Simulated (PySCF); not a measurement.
C₅H₅F₂O: EPR calculation

- system: C₅H₅F₂O, multiplicity 2, SMILES FC(F)C1=[C]CCO1
- method: UKS B3LYP, pcH-1 on C F H O, non-relativistic, mean-field spin-orbit, GIAO (PySCF 2.14.0)

It belongs to a series of runs on one base structure; here: H removed from sp2 C.

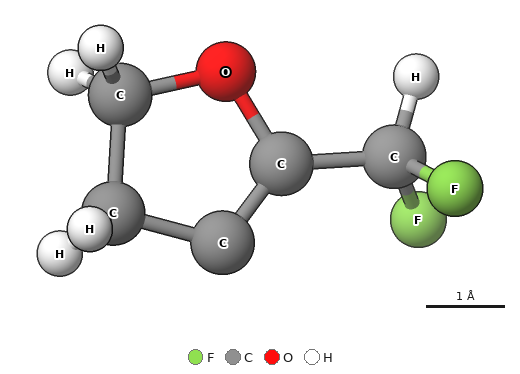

*The structure as given in the input (ball-and-stick view, seen at a tilt).*

Bond lengths as drawn: C–C 1.32 to 1.56 Å, C–F 1.36 Å, C–H 1.09 to 1.10 Å and C–O 1.39 to 1.44 Å.

## Input file
```
{"job": {"kind": "epr", "basis": "pcH-1"}, "charge": 0, "multiplicity": 2}
F      2.754714    -0.689969     0.948334
C      2.185040     0.105343     0.008917
F      2.745658    -0.257255    -1.171440
C      0.701298    -0.060873    -0.018469
C     -0.063460    -1.109912    -0.236288
C     -1.508520    -0.808944    -0.164512
C     -1.432595     0.710884     0.156511
O     -0.044290     1.080830     0.227435
H      2.464697     1.147944     0.221047
H     -2.014749    -1.008701    -1.109183
H     -2.005280    -1.374607     0.623905
H     -1.888893     0.948680     1.120253
H     -1.898007     1.317066    -0.624237
```

The first line tells a small driver script what to run in PySCF; the rest is the geometry in Å.

Run as:
```bash
OMP_NUM_THREADS=1 python <driver script> task.json out
```

## What the program printed
```
UKS, coarse grid
  cycle   1  E = -468.21112366  |g| = 6.29e-01
  cycle   2  E = -468.01003933  |g| = 1.03e+00
  cycle   3  E = -468.33573744  |g| = 1.10e-01
  cycle   4  E = -468.33849329  |g| = 7.96e-02
  cycle   5  E = -468.34112968  |g| = 1.80e-02
  cycle   6  E = -468.34129784  |g| = 6.73e-03
  cycle   7  E = -468.34133883  |g| = 2.54e-03
  cycle   8  E = -468.34135553  |g| = 1.90e-03
  cycle   9  E = -468.34136324  |g| = 7.32e-04
UKS, final grid
  cycle   1  E = -468.34138472  |g| = 7.32e-04
  cycle   2  E = -468.34138484  |g| = 1.07e-03
  cycle   3  E = -468.34138544  |g| = 2.74e-04
  cycle   4  E = -468.34138555  |g| = 2.25e-04
  cycle   5  E = -468.34138570  |g| = 9.12e-05
  cycle   6  E = -468.34138570  |g| = 1.73e-05
E = -468.34138570 Eh   <S^2> = 0.7630 (exact 0.7500)
g shifts (ppm)      1          2          3
  rmc          -164       -164       -164
  gc             37          5         16
  oz_so       -1720        117        219
  total       -1847        -41         72
hyperfine (MHz)  atom isotope    a_iso     a_fc   dipolar eigenvalues
    0   19F     -14.19     -14.19    -12.25      3.47      8.78
    1   13C       5.89       5.89     -1.56     -1.06      2.62
    2   19F     -13.73     -13.73    -12.15      3.33      8.82
    3   13C      69.28      69.28    -22.80      1.57     21.23
    4   13C     486.17     486.17    -79.59    -52.81    132.40
    5   13C      33.27      33.27     -5.88     -5.72     11.59
    6   13C      46.46      46.46     -5.97     -4.92     10.89
    7   17O     -11.49     -11.49    -24.07      6.29     17.79
    8    1H      -0.37      -0.37     -1.62     -0.95      2.57
    9    1H      13.54      13.54     -7.01     -5.29     12.30
   10    1H      13.51      13.51     -7.01     -5.29     12.29
   11    1H      -0.31      -0.31     -3.82     -1.48      5.30
   12    1H      -0.33      -0.33     -3.82     -1.48      5.30
```

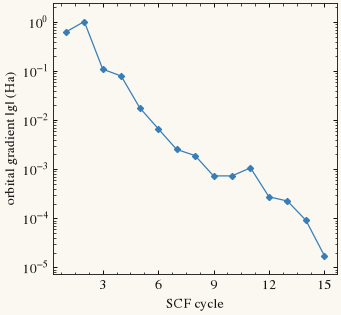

*Convergence of the self-consistent field: orbital gradient |g| against the SCF cycle.*

All cycles printed in the log are drawn one after another.

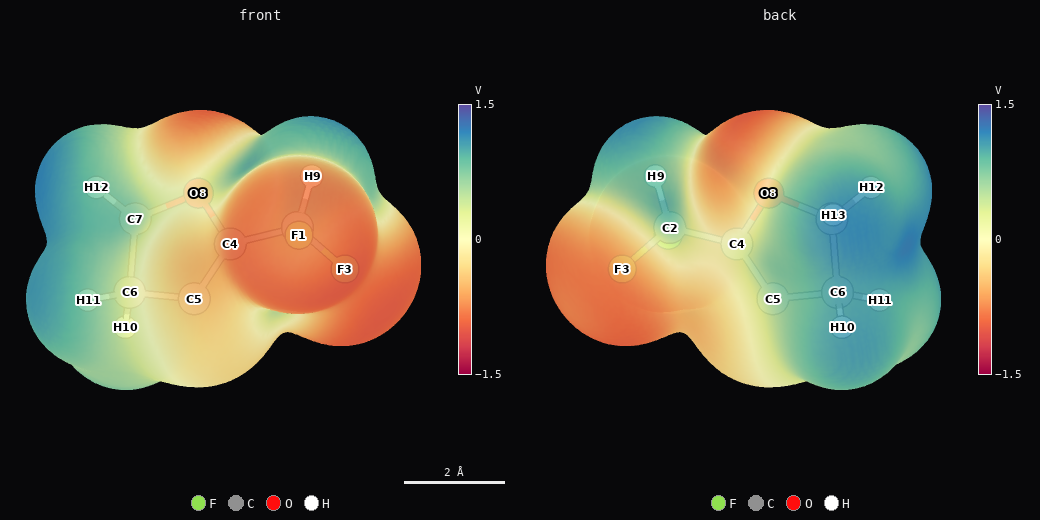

*The molecular electrostatic potential painted on the density surface at 0.002 e/bohr³, seen at a tilt and from behind; the colour scale runs from red (negative) to blue (positive).*

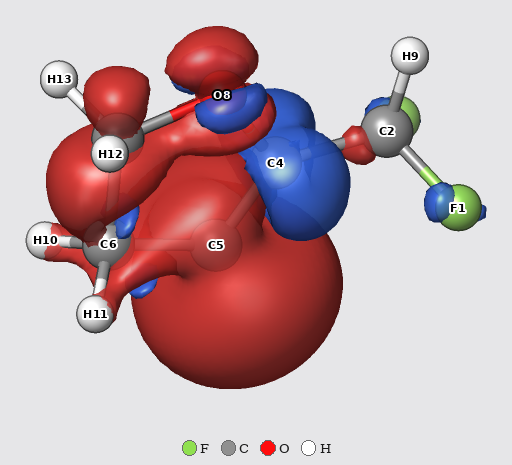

*Isosurfaces of the spin density (α minus β) at +0.008 (red) and −0.008 e/Å³ (blue), seen at an oblique angle.*

The unpaired spin (1 electron) lies mostly on C5 (about 0.8), in electrons by Hirshfeld's partition.

## Key numbers

| quantity | value |
| --- | --- |
| outcome | converged |
| total energy | −468.341386 hartree |
| ⟨S²⟩ | 0.763 |
| isotropic g | 2.0017 |
| hardware | 1 CPU thread, shared host |
| wall time | 51 s |
| peak memory | 0.99 GiB |

Hardware: one thread of Arm Neoverse V2. The machine was shared with other jobs.
